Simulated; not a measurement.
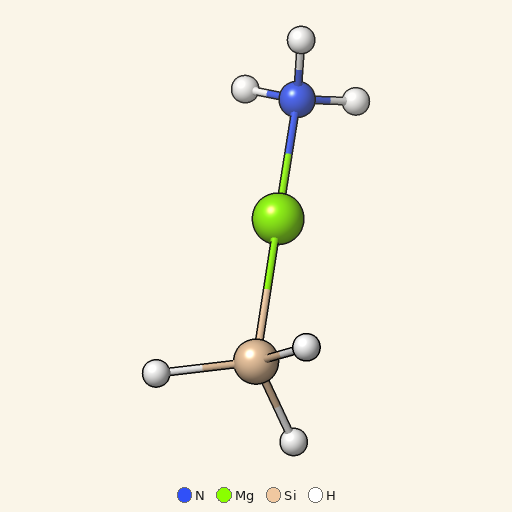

The species has charge +1 and is a spin singlet. The computed structure is the end point of a PBE0-D4/def2-TZVP optimisation. No frequency run is at hand to confirm it as a minimum. Properties computed with RKS PBE0-D4/def2-TZVPP.

Computed properties:

The species is H₆MgNSi⁺ (`[NH3+][Mg][SiH3]`).
- HOMO energy (Kohn–Sham orbital): −11.18 eV
- LUMO energy (Kohn–Sham orbital): −5.90 eV
- HOMO–LUMO gap: 5.28 eV
- dispersion correction: −7.6 kJ/mol

Cost: the PBE0-D4/def2-TZVPP run behind this (9 atoms in its input) took 1.9 s on 2 threads of Arm Neoverse V2. The host was shared with other jobs. The program was a development build.
